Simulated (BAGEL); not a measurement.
# C2HBBr (SMILES [C]#CBBr) at UHF/3-21G (density fitting with qzvpp-jkfit)

What is the vertical doublet–quartet gap of C2HBBr at UHF/3-21G (density fitting with qzvpp-jkfit)? 

The results are computed with BAGEL 1.2.2.

3 further runs of the same task are left out: 3 that didn't finish.

## (1) The molecule

C2HBBr has 5 atoms, charge 0, and is taken as a doublet. SMILES: `[C]#CBBr`. The coordinates come from a GFN2-xTB relaxation.

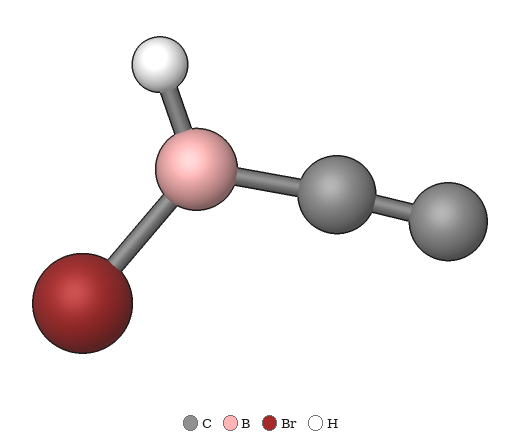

The structure, seen from a chosen angle (carbon grey, boron pink, bromine red, hydrogen white).

## (2) A single-point energy at UHF/3-21G (density fitting with qzvpp-jkfit)

File input.json:

```json
{ "bagel" : [

{
  "title" : "molecule",
  "basis" : "3-21g",
  "df_basis" : "qzvpp-jkfit",
  "angstrom" : true,
  "geometry" : [
    { "atom" : "C", "xyz" : [       0.659260,      -1.498860,       1.417830 ] },
    { "atom" : "C", "xyz" : [       0.389300,      -0.624030,       0.632740 ] },
    { "atom" : "B", "xyz" : [      -0.029720,       0.431600,      -0.350490 ] },
    { "atom" : "Br", "xyz" : [      -1.768280,       0.459670,      -1.000140 ] },
    { "atom" : "H", "xyz" : [       0.749440,       1.231620,      -0.699940 ] }
  ]
},

{
  "title" : "uhf",
  "nopen" : 1
},

{
  "title" : "print",
  "file" : "orbitals.molden",
  "orbitals" : true
}

]}
```

On the command line:

```bash
$ BAGEL_NUM_THREADS=1 BAGEL input.json > input.out
```

Output:

```text
* using 1 threads per process

  ===============================================================
  ===============================================================

  *** Geometry ***

  { "atom" : "C", "xyz" : [      1.245821,     -2.832435,      2.679310 ] },
  { "atom" : "C", "xyz" : [      0.735670,     -1.179246,      1.195705 ] },
  { "atom" : "B", "xyz" : [     -0.056163,      0.815606,     -0.662330 ] },
  { "atom" : "Br", "xyz" : [     -3.341565,      0.868650,     -1.889991 ] },
  { "atom" : "H", "xyz" : [      1.416236,      2.327424,     -1.322695 ] },

  Number of auxiliary basis functions:      509

  Since a DF basis is specified, we compute 2- and 3-index integrals:
    o Being stored without compression. Storage requirement is 0.011 GB

  Number of basis functions:       51
  Number of electrons      :       53

    * METHOD: MOLECULE                             0.14

  *** Open-shell HF ***

  === Nuclear Repulsion ===
   159.9423297620

      * DIIS with orbital gradients will be used.

  === UHF iteration (3-21g) ===
      0      -2660.22460465          0.02609042           0.07
      1      -2660.31236142          0.01508031           0.06
      2      -2660.34045592          0.00868519           0.06
      3      -2660.34929912          0.00458749           0.06
      4      -2660.35467173          0.00236577           0.08
      5      -2660.35790916          0.00123913           0.07
      6      -2660.36101762          0.00100825           0.07
      7      -2660.36401590          0.00079489           0.07
      8      -2660.36861999          0.00052153           0.07
      9      -2660.36992425          0.00024955           0.06
     10      -2660.36998137          0.00015288           0.06
     11      -2660.37013977          0.00011618           0.06
     12      -2660.37012724          0.00005043           0.06
     13      -2660.37014876          0.00002408           0.06
     14      -2660.37015417          0.00001537           0.06
     15      -2660.37015690          0.00000689           0.06
     16      -2660.37015709          0.00000197           0.06
     17      -2660.37015710          0.00000077           0.10
     18      -2660.37015710          0.00000035           0.07
     19      -2660.37015710          0.00000019           0.07
     20      -2660.37015710          0.00000014           0.07
     21      -2660.37015710          0.00000009           0.06
     22      -2660.37015710          0.00000008           0.06
     23      -2660.37015710          0.00000004           0.06
     24      -2660.37015710          0.00000001           0.06
     25      -2660.37015710          0.00000001           0.06
    * SCF iteration converged.

    * S^2 (UHF) is 1.2055

    * Permanent dipole moment:
           (   -0.330747,     0.102037,    -0.199335) a.u.

    * METHOD: UHF                                  1.82

    * METHOD: PRINT                                0.00

  ===============================================================
```

Wall time 2.1 s (1 thread of Intel Xeon 6975P-C (Granite Rapids), shared host); peak memory 0.091 GiB.

## (3) The quartet, same level

File input.json:

```json
{ "bagel" : [

{
  "title" : "molecule",
  "basis" : "3-21g",
  "df_basis" : "qzvpp-jkfit",
  "angstrom" : "true",
  "geometry" : [
    { "atom" : "C", "xyz" : [    0.659260,   -1.498860,    1.417830 ] },
    { "atom" : "C", "xyz" : [    0.389300,   -0.624030,    0.632740 ] },
    { "atom" : "B", "xyz" : [   -0.029720,    0.431600,   -0.350490 ] },
    { "atom" : "Br", "xyz" : [   -1.768280,    0.459670,   -1.000140 ] },
    { "atom" : "H", "xyz" : [    0.749440,    1.231620,   -0.699940 ] }
  ]
},
{
  "title" : "uhf",
  "nopen" : 3
},
{
  "title" : "print",
  "file" : "orbitals.molden",
  "orbitals" : "true"
}

]}
```

On the command line:

```bash
$ BAGEL_NUM_THREADS=1 BAGEL input.json > input.out
```

Output:

```text
* using 1 threads per process

  ===============================================================
  ===============================================================

  *** Geometry ***

  { "atom" : "C", "xyz" : [      1.245821,     -2.832435,      2.679310 ] },
  { "atom" : "C", "xyz" : [      0.735670,     -1.179246,      1.195705 ] },
  { "atom" : "B", "xyz" : [     -0.056163,      0.815606,     -0.662330 ] },
  { "atom" : "Br", "xyz" : [     -3.341565,      0.868650,     -1.889991 ] },
  { "atom" : "H", "xyz" : [      1.416236,      2.327424,     -1.322695 ] },

  Number of auxiliary basis functions:      509

  Since a DF basis is specified, we compute 2- and 3-index integrals:
    o Being stored without compression. Storage requirement is 0.011 GB

  Number of basis functions:       51
  Number of electrons      :       53

    * METHOD: MOLECULE                             0.17

  *** Open-shell HF ***

  === Nuclear Repulsion ===
   159.9423297620

      * DIIS with orbital gradients will be used.

  === UHF iteration (3-21g) ===
      0      -2660.10959450          0.01976058           0.07
      1      -2660.18060419          0.00972129           0.07
      2      -2660.21088854          0.00635982           0.06
      3      -2660.22741999          0.00394729           0.06
      4      -2660.23607125          0.00251948           0.06
      5      -2660.23699193          0.00129939           0.06
      6      -2660.23792181          0.00067758           0.06
      7      -2660.23826165          0.00026872           0.07
      8      -2660.23831261          0.00009752           0.06
      9      -2660.23831848          0.00004297           0.06
     10      -2660.23831989          0.00002706           0.10
     11      -2660.23832064          0.00001751           0.07
     12      -2660.23832102          0.00000537           0.07
     13      -2660.23832105          0.00000316           0.07
     14      -2660.23832106          0.00000131           0.07
     15      -2660.23832106          0.00000093           0.06
     16      -2660.23832106          0.00000048           0.06
     17      -2660.23832106          0.00000036           0.06
     18      -2660.23832106          0.00000031           0.06
     19      -2660.23832106          0.00000031           0.06
     20      -2660.23832106          0.00000031           0.06
     21      -2660.23832106          0.00000030           0.06
     22      -2660.23832106          0.00000027           0.06
     23      -2660.23832106          0.00000019           0.06
     24      -2660.23832106          0.00000011           0.06
     25      -2660.23832106          0.00000004           0.06
     26      -2660.23832106          0.00000002           0.10
     27      -2660.23832106          0.00000001           0.08
     28      -2660.23832106          0.00000001           0.07
    * SCF iteration converged.

    * S^2 (UHF) is 3.8146

    * Permanent dipole moment:
           (   -0.789892,     0.864937,    -0.965753) a.u.

    * METHOD: UHF                                  2.02

    * METHOD: PRINT                                0.00

  ===============================================================
```

Wall time 2.4 s (1 thread of Intel Xeon 6975P-C (Granite Rapids), shared host).

## (4) What came out

Level: UHF/3-21G (density fitting with qzvpp-jkfit).

| quantity | value |
| --- | --- |
| doublet: total energy | -2660.37016 Eh |
| doublet: dipole moment | 1.02 D |
| doublet: ⟨S²⟩ | 1.206 |
| quartet: total energy | -2660.23832 Eh |
| quartet: dipole moment | 3.86 D |
| quartet: ⟨S²⟩ | 3.815 |
| vertical energy of the quartet above the doublet | 3.587 eV |

At this shape the quartet lies 3.59 eV (346 kJ/mol) above the doublet. ⟨S²⟩ (doublet) is 1.21 where a pure doublet has 0.75: the reference is spin-contaminated.
